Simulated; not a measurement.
# BFH₂Si: what the fields show

Input file:

```
crystal:
  periodic: [false, false, false]
  atoms:
    - {symbol: B, position_ang: [-2.084096, 0.522265, 0.038262]}
    - {symbol: F, position_ang: [-3.012537, 0.472045, -0.917459]}
    - {symbol: Si, position_ang: [-0.092304, 0.783305, -0.303775]}
    - {symbol: H, position_ang: [-2.479661, 0.435567, 1.178469]}
    - {symbol: H, position_ang: [0.056190, -0.743074, -0.265594]}
basis:
  gaussian:
    orbitals: def2-TZVPD
hamiltonian:
  xc: {name: PBE0}
output: {forces: true, orbitals: {seedname: orbitals}}
```

Command:

```sh
dft run input.yaml --threads 1 --pin off --max-ram 2610MiB --events-out events.jsonl --progress --plain --runs-dir runs
```

Geometry: B3LYP/6-31G*.

Theory: isolated molecule in a Gaussian basis; Kohn-Sham density functional theory, functional PBE0.

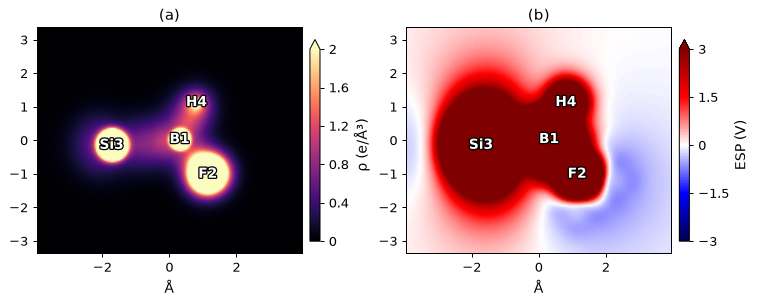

Figure 1. (a) total electron density; (b) electrostatic potential on the plane of atoms F2, B1 and H4.

Question: Read the bonding off the picture.

Answer: Atoms in the plane: B, F, Si and H. B–F (1.33 Å): the density is about 2.1 e/Å³ at the midpoint. Si–B (2.04 Å): ρ is about 0.79 e/Å³ halfway. B–H (1.21 Å): the density is about 1.3 e/Å³ at the midpoint. In this plane, outside the dense part of the molecule, the potential is most negative (−0.7 V) near F2.

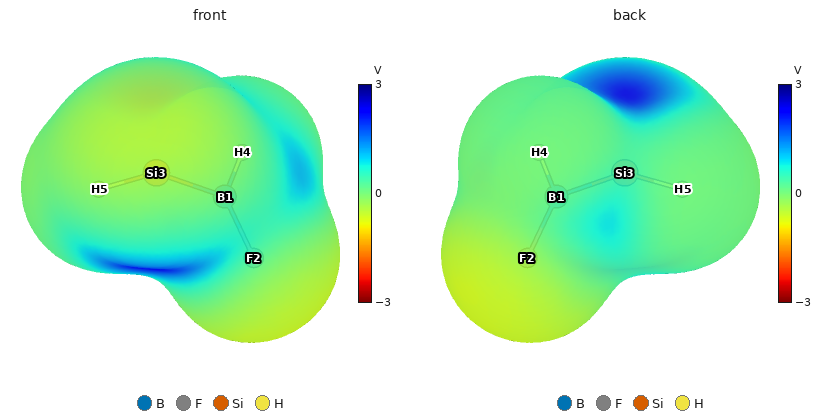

Figure 2. The molecular electrostatic potential painted on the density surface at 0.001 e/bohr³, seen from the front and from behind; the colour scale runs from red (negative) to blue (positive).

Question: Describe the electrostatic potential map.

Answer: The most negative region (about −0.7 V) lies over F2, the most positive (about +2.2 V) over Si3.

Question: What dipole moment does the calculation give?

Answer: Its dipole moment is 0.60 D.

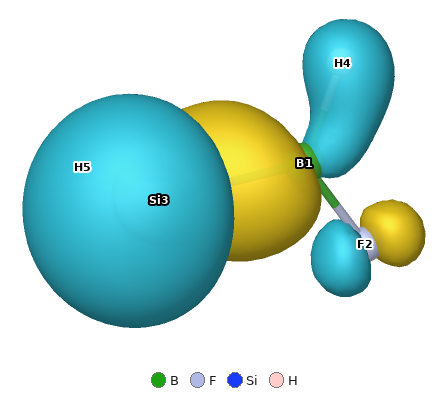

Figure 3. The HOMO at ±0.15 Å⁻³ᐟ² (yellow and cyan are the two phases), seen at a tilt.

Question: What is the character of this orbital?

Answer: By Hirshfeld shares it lies mainly on Si3 (about 65 %) and B1 (about 20 %). Its energy is −6.71 eV.

The run behind this (5 atoms in its input) took 3.6 s of wall time on one thread of Intel Xeon Platinum 8259CL (Skylake/Cascade Lake). The host was shared, and the program was a development build.
